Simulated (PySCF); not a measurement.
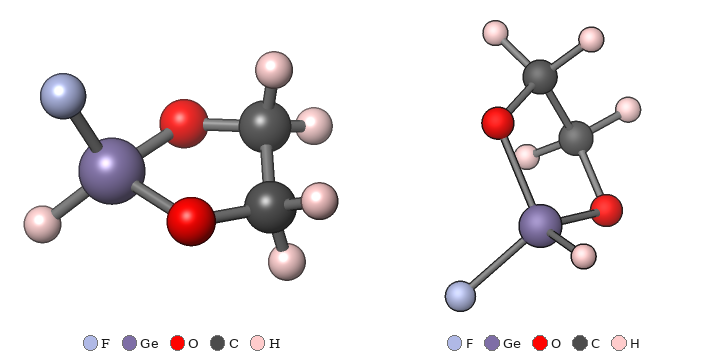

The picture comes from a calculation with PySCF.

Two views of one molecule.

Q: What is the molecular formula?

A: C2H5FGeO2, 11 atoms: 2 carbon, 5 hydrogen, 1 fluorine, 1 germanium and 2 oxygen.

Q: Write the SMILES.

A: [F][GeH]1[O]CC[O]1

Q: How many bonds of each kind are drawn?

A: 4 C–H, 2 Ge–O, 2 C–O, 1 F–Ge, 1 C–C, 1 Ge–H.

Timing: the PBE0-D3(BJ)/def2-SVP geometry optimisation behind this (11 atoms in its input) needed 57 s of wall time on one thread of Arm Neoverse V2, with a peak memory of 0.5 GiB. The host was shared with other jobs.
